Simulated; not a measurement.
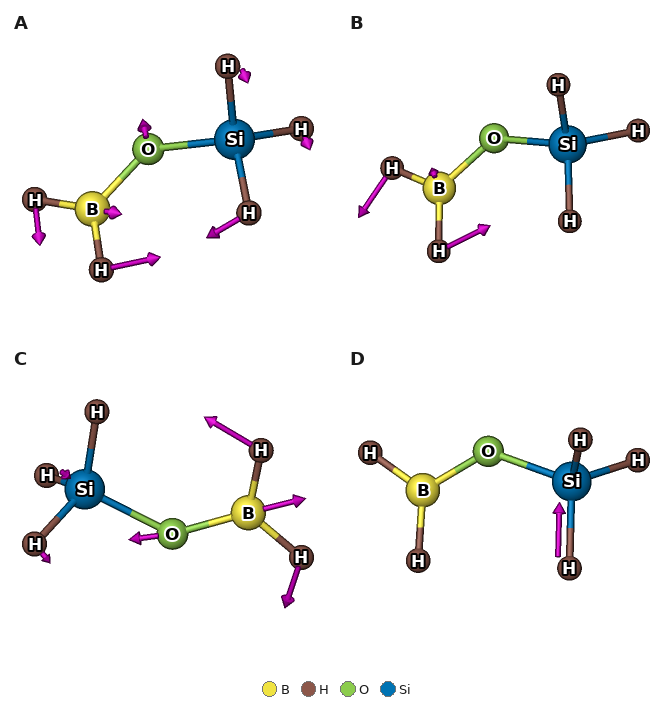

4 normal modes of one molecule or complex, as arrows. Harmonic vibrations computed with RKS PBE0-D4/def2-TZVP at a stationary point of the same level.

Match the panels to the wavenumbers 203 cm⁻¹, 1021 cm⁻¹, 1396 cm⁻¹, 2233 cm⁻¹.

Answer. A: 203 cm⁻¹
B: 1021 cm⁻¹, H–B–O bending
C: 1396 cm⁻¹
D: 2233 cm⁻¹, Si–H stretching

The PBE0-D4/def2-TZVP vibrational analysis behind this (8 atoms in its input) took 43 s of wall time on 3 threads of Intel Xeon at 2.3 GHz. The host was shared with other jobs. The program was a development build.
